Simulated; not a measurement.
# Electrostatic potential of C/Al(111)

A slab of C/Al(111) between vacuum on both sides (PBE, 6 × 6 k-points in the plane). The curve is the electrostatic potential energy of an electron, averaged over planes parallel to the surface; zero is the Fermi level.

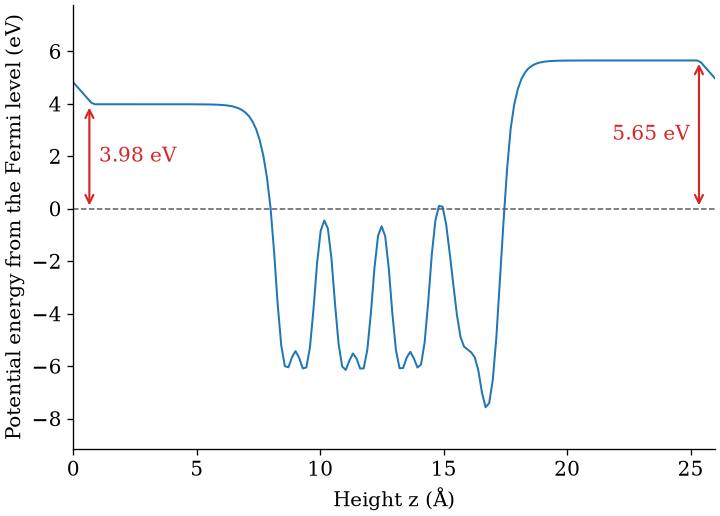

Away from the slab the potential is flat, and its height above the Fermi level is the work function: 5.65 eV on the upper face and 3.98 eV on the lower one. The difference of 1.67 eV is the step that the slab's dipole makes between its two sides. The kink at the cell's edge is the counter-step of the dipole correction. There is one C atom to 14.2 Å² of surface. C sits on the upper face alone, in fcc hollows; whether it would rather sit elsewhere isn't told here. The lower face is bare. Near the atoms the curve depends on how their cores are smoothed; only its flat parts count here. With so few layers the work function can still change by about a tenth of an eV as the slab grows.

Values given without a source come from calculations.

Measured cost: 60 s on 2 threads of Intel Xeon 6975P-C (Granite Rapids), shared host (relaxation of atoms and DOS, PBE, Al8C, 18 atoms, k-mesh 6×6×1, cutoff 420 eV).
